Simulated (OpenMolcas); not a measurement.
## SiH4: excited-state calculation (part 1 of 3)

SiH4, computed with CASSCF/ANO-RCC-VTZP, DKH2 (OpenMolcas 26.06).

The geometry comes from this level: PBE0-D4/def2-TZVP.

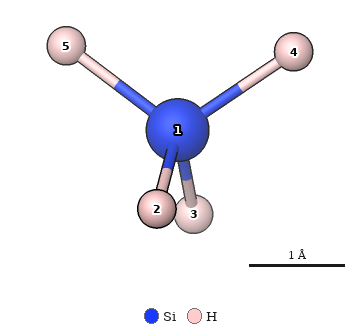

**Figure 1.** The structure (ball-and-stick view, seen on its broad side; atoms are numbered from 1 in the order of the input). Bond lengths as drawn: H–Si 1.48 Å.

### Key numbers

```csv
quantity,value
outcome,converged
total energy,−291.898538 hartree
CASSCF energy,−291.898538 hartree
basis functions,90
hardware,"1 thread of Intel Xeon (Granite Rapids), 128 GiB of memory available, shared host"
wall time,12 s
peak memory,0.41 GiB
```

### Input file
```
&GATEWAY
Coord
5
bohr
Si     0.00000000     0.00000000    -0.00018897
H      1.82849900    -1.30088746     1.68355700
H     -2.51522547     0.08484870     1.23966034
H     -0.19861022    -1.39896425    -2.42376273
H      0.88533669     2.61500301    -0.49926564
Basis
ANO-RCC-MB
Group
NoSym
&SEWARD
&RASSCF
FileOrb
$CurrDir/step1.ScfOrb
Spin
1
Nactel
8 0 0
Inactive
5
Ras2
8
CIRoot
3 3 1
OrbListing
Nothing
>>> COPY $Project.RunFile RUNFIL1
>>> COPY $Project.RasOrb INPORB
&GATEWAY
Coord
5
bohr
Si     0.00000000     0.00000000    -0.00018897
H      1.82849900    -1.30088746     1.68355700
H     -2.51522547     0.08484870     1.23966034
H     -0.19861022    -1.39896425    -2.42376273
H      0.88533669     2.61500301    -0.49926564
Basis
ANO-RCC-VTZP
Group
NoSym
RICD
&SEWARD
>>> COPY $Project.RunFile RUNFIL2
&EXPBAS
&RASSCF
FileOrb
$Project.ExpOrb
Spin
1
Nactel
8 0 0
Inactive
5
Ras2
8
CIRoot
3 3 1
OrbListing
Nothing
OrbAppear
Compact
```

Launch command:
```bash
export MOLCAS_MEM=1860
pymolcas step2.inp > step2.log
```

### Output
```
--- Start Module: gateway ---

                                              &GATEWAY

                       available to each process: 1.9 GB of memory, 1 thread

++    Symmetry information:
      ---------------------

                    Character Table for C1

                             E
                    a        1  x, y, xy, Rz, z, xz, Ry, yz, Rx, I
--

++    Basis set information:
      ----------------------

      Basis set label: SI.ANO-RCC...3S2P.

      Electronic valence basis set:
      ------------------
      Associated Effective Charge  14.000000 au
      Associated Actual Charge     14.000000 au
      Nuclear Model: Point charge

      Shell  nPrim  nBasis  Cartesian Spherical Contaminant
         s      17       3        X
         p      12       2        X

      Basis set label: H.ANO-RCC...1S.

      Electronic valence basis set:
      ------------------
      Associated Effective Charge   1.000000 au
      Associated Actual Charge      1.000000 au
      Nuclear Model: Point charge

      Shell  nPrim  nBasis  Cartesian Spherical Contaminant
         s       8       1        X
--

++    Molecular structure info:
      -------------------------

                    ************************************************
                    **** Cartesian Coordinates / bohr, angstrom ****
                    ************************************************

     Center  Label                x              y              z                     x              y              z
        1      SI1              0.000000       0.000000      -0.000189              0.000000       0.000000      -0.000100
        2      H2               1.828499      -1.300887       1.683557              0.967600      -0.688400       0.890900
        3      H3              -2.515225       0.084849       1.239660             -1.331000       0.044900       0.656000
        4      H4              -0.198610      -1.398964      -2.423763             -0.105100      -0.740300      -1.282600
        5      H5               0.885337       2.615003      -0.499266              0.468500       1.383800      -0.264200

                    ***************************************
                    *    InterNuclear Distances / bohr    *
                    ***************************************

               1 SI1           2 H2            3 H3            4 H4            5 H5
    1 SI1      0.000000
    2 H2       2.805480        0.000000
    3 H3       2.805492        4.580966        0.000000
    4 H4       2.805398        4.581361        4.581384        0.000000
    5 H5       2.805555        4.581317        4.581415        4.581546        0.000000

                    *******************************************
                    *    InterNuclear Distances / angstrom    *
                    *******************************************

               1 SI1           2 H2            3 H3            4 H4            5 H5
    1 SI1      0.000000
    2 H2       1.484596        0.000000
    3 H3       1.484602        2.424143        0.000000
    4 H4       1.484553        2.424352        2.424364        0.000000
    5 H5       1.484636        2.424329        2.424381        2.424450        0.000000

                    **************************************
                    *    Valence Bond Angles / degree    *
                    **************************************
                          Atom centers                 Phi
                      2 H2       1 SI1      3 H3       109.46
                      2 H2       1 SI1      4 H4       109.47
                      2 H2       1 SI1      5 H5       109.47
                      3 H3       1 SI1      4 H4       109.48
                      3 H3       1 SI1      5 H5       109.47
                      4 H4       1 SI1      5 H5       109.48
--

            Nuclear Potential Energy             21.27058828 au

--- Stop Module: gateway /rc=_RC_ALL_IS_WELL_ ---

--- Start Module: seward ---

                                              &SEWARD

                       available to each process: 1.9 GB of memory, 1 thread

               SEWARD will generate:
                  Multipole Moment integrals up to order  2
                  Kinetic Energy integrals
                  Nuclear Attraction integrals (point charge)
                  One-Electron Hamiltonian integrals
                  Velocity integrals
                  Relativistic Douglas-Kroll-Hess integrals:
                    - Parametrization         : EXP
                    - DKH order of Hamiltonian: 2
                    - DKH order of Properties : 0
                         - multipole moment operators
                         - electric potential operators
                         - contact operators
                  Orbital angular momentum around (  0.0000   0.0000  -0.0002 )
                  Velocity quadrupole around (  0.0000   0.0000  -0.0002 )
                  Atomic mean-field integrals
                  Two-Electron Repulsion integrals

                   Integrals are discarded if absolute value <: 1.00E-14
                   Integral cutoff threshold is set to       <: 1.00E-16

            Nuclear Potential Energy             21.27058828 au

      Basis set specifications :
      Symmetry species         a
      Basis functions           13

--- Stop Module: seward /rc=_RC_ALL_IS_WELL_ ---

--- Start Module: rasscf ---

                                              &RASSCF

                       available to each process: 1.9 GB of memory, 1 thread

      Header of the ONEINT file:
      --------------------------

      OrdInt status: non-squared

      Cartesian coordinates in angstrom:
      -----------------------------------------------------
      No.  Label        X            Y            Z
      -----------------------------------------------------
       1   SI1        0.00000000   0.00000000  -0.00010000
       2   H2         0.96760000  -0.68840000   0.89090000
       3   H3        -1.33100000   0.04490000   0.65600000
       4   H4        -0.10510000  -0.74030000  -1.28260000
       5   H5         0.46850000   1.38380000  -0.26420000
      -----------------------------------------------------
      Nuclear repulsion energy =   21.27058828

++    Wave function specifications:
      -----------------------------

      Number of closed shell electrons          10
      Number of electrons in active shells       8
      Max number of holes in RAS1 space          0
      Max nr of electrons in RAS3 space          0
      Number of inactive orbitals                5
      Number of active orbitals                  8
      Number of secondary orbitals               0
      Spin quantum number                      0.0
      State symmetry                             1
--

++    Orbital specifications:
      -----------------------

      Symmetry species                           1
                                                 a
      Frozen orbitals                            0
      Inactive orbitals                          5
      Active orbitals                            8
      RAS1 orbitals                              0
      RAS2 orbitals                              8
      RAS3 orbitals                              0
      Secondary orbitals                         0
      Deleted orbitals                           0
      Number of basis functions                 13
--

++    CI expansion specifications:
      ----------------------------

      Number of CSFs                          1764
      Number of spin combinations             2485
      Number of determinants                  4900
      Number of root(s) required                 3
      Root chosen for geometry opt.              3
      CI roots used                              1     2     3
      weights                                0.333 0.333 0.333
      highest root included in the CI            3
      max. size of the explicit Hamiltonian    200
--

++    Optimization specifications:
      ----------------------------

      RASSCF algorithm: Conventional
      Maximum number of macro iterations       200
      Maximum number of SX iterations          100
      Threshold for RASSCF energy            1.000E-08
      Threshold for max MO rotation          1.000E-01
      Threshold for max BLB element          1.000E-04
      Level shift parameter                  5.000E-01
      Make Quasi-Newton update
--

      The MO-coefficients are taken from the file:
      step1.ScfOrb
      Title: SCF orbitals

      Total molecular charge    0.00

      ************************************************************************************************************************
      *                                            Wave function control section                                             *
      ************************************************************************************************************************

                                         RASSCF iterations: Energy and convergence statistics
                                         ----------------------------------------------------

          iter iter root      energy       change     param      element    value   shift minimum  type update hh:mm:ss
 Nr of preliminary CI iterations:   5
        1   1    6    0  -291.47877609    0.00E+00  -1.48E-03    2  13 1  6.16E-03*  0.00   0.00    SX    NO    0:00:00
        2   1    5    0  -291.47879790   -2.18E-05*  2.96E-04    5  10 1 -2.42E-04*  0.00   0.00    SX    NO    0:00:00
        3   1    4    0  -291.47879803   -1.30E-07*  3.77E-05    3   7 1 -2.05E-05   0.00   0.00    SX    NO    0:00:00
        4  17    5    0  -291.47881727   -1.92E-05* -7.02E-04    2  12 1 -1.26E-03*  0.00   0.00    SX    NO    0:00:00
        5   1    4    0  -291.47881791   -6.41E-07* -6.13E-05    3  13 1  6.60E-05   0.00   1.06    QN   YES    0:00:00
        6   1    3    0  -291.47881792   -2.50E-09  -2.11E-06    3  13 1 -1.16E-06   0.00   1.01    QN   YES    0:00:00
      Convergence after  6 iterations
        7   1    3    0  -291.47881792   -8.53E-13  -2.11E-06    3  13 1 -2.36E-07   0.00   1.01    QN   YES    0:00:00

      ************************************************************************************************************************
                                                      Wave function printout:
                       occupation of active orbitals, and spin coupling of open shells (u,d: Spin up or down)
      ************************************************************************************************************************

      Note: transformation to natural orbitals
      has been made, which may change the order of the CSFs.

      printout of CI-coefficients larger than  0.05 for root  1
      energy=    -291.821124
      conf/sym  11111111     Coeff  Weight
             1  22220000  -0.97268 0.94611
            18  22202000   0.06951 0.00483
            29  22udud00  -0.06960 0.00484
            34  22udu00d  -0.05398 0.00291
            54  u22du00d   0.05337 0.00285
            72  2ud20ud0  -0.06393 0.00409
            76  2ud200ud   0.05989 0.00359
            85  u2d20u0d  -0.05492 0.00302
            93  20220020   0.06896 0.00476
           106  ud2200ud   0.05723 0.00328

      printout of CI-coefficients larger than  0.05 for root  2
      energy=    -291.307679
      conf/sym  11111111     Coeff  Weight
             3  222u0d00   0.51597 0.26623
             4  222u00d0   0.40279 0.16224
             6  22u2d000   0.50867 0.25874
            10  2u22d000  -0.41293 0.17051
            21  2220u0d0  -0.05524 0.00305
            24  2220u00d   0.10333 0.01068
            30  22ud0200   0.08108 0.00657
            35  22ud0u0d   0.09231 0.00852
            36  22ud00ud   0.07630 0.00582
            45  2u2d0u0d  -0.08433 0.00711
            46  2u2d00ud  -0.05071 0.00257
            48  u22d2000   0.06059 0.00367
            52  u22d0ud0  -0.05008 0.00251
            59  2202ud00  -0.06291 0.00396
            64  2202u00d  -0.06994 0.00489
            71  2ud2u0d0  -0.05031 0.00253
            74  2ud2u00d   0.07989 0.00638
            79  u2d2ud00   0.05724 0.00328
            91  2022u0d0   0.05733 0.00329

      printout of CI-coefficients larger than  0.05 for root  3
      energy=    -291.307650
      conf/sym  11111111     Coeff  Weight
             3  222u0d00   0.40165 0.16132
             4  222u00d0  -0.51685 0.26713
             6  22u2d000   0.41344 0.17093
            10  2u22d000   0.50839 0.25846
            21  2220u0d0   0.06794 0.00462
            24  2220u00d   0.09082 0.00825
            30  22ud0200   0.06560 0.00430
            35  22ud0u0d   0.07336 0.00538
            36  22ud00ud  -0.10416 0.01085
            38  2u2d2000   0.06151 0.00378
            43  2u2d0020  -0.05623 0.00316
            45  2u2d0u0d   0.10729 0.01151
            46  2u2d00ud  -0.05252 0.00276
            48  u22d2000   0.05325 0.00284
            52  u22d0ud0   0.06623 0.00439
            59  2202ud00  -0.05190 0.00269
            64  2202u00d  -0.05806 0.00337
            74  2ud2u00d  -0.10457 0.01093
            81  u2d2u0d0  -0.05861 0.00343
            91  2022u0d0  -0.07348 0.00540
            99  ud22ud00   0.06141 0.00377

      Natural orbitals and occupation numbers for root  1
      sym 1:   1.985684   1.968306   1.968301   1.968301   0.026049   0.026045   0.026040   0.031275

      Natural orbitals and occupation numbers for root  2
      sym 1:   1.977099   1.942345   1.451768   1.454452   0.524247   0.525330   0.027417   0.097342

      Natural orbitals and occupation numbers for root  3
      sym 1:   1.972936   1.450245   1.942909   1.459445   0.521377   0.033875   0.525954   0.093260

      ************************************************************************************************************************
      *                                                    Final results                                                     *
      ************************************************************************************************************************

++    Final optimization conditions:
      ------------------------------

      Average CI energy                            -291.47881792
      RASSCF energy for state  3                   -291.30765049
      Super-CI energy                                -0.00000000
      RASSCF energy change                            0.00000000
      Max change in MO coefficients               2.508E-06
      Max non-diagonal density matrix element    -2.112E-06
      Maximum BLB matrix element                 -2.357E-07
      (orbital pair   3,  13 in symmetry   1)
      Norm of electronic gradient            5.458E-03
--

      Final state energy(ies):
      ------------------------

::    RASSCF root number  1 Total energy:   -291.82112388
::    RASSCF root number  2 Total energy:   -291.30767937
::    RASSCF root number  3 Total energy:   -291.30765049
      Von Neumann Entropy (Root   1) =  0.41682

      Mulliken population analysis for root number:  1
      -----------------------------------------------

++    Molecular charges:
      ------------------

      Mulliken charges per centre
      ---------------------------
```
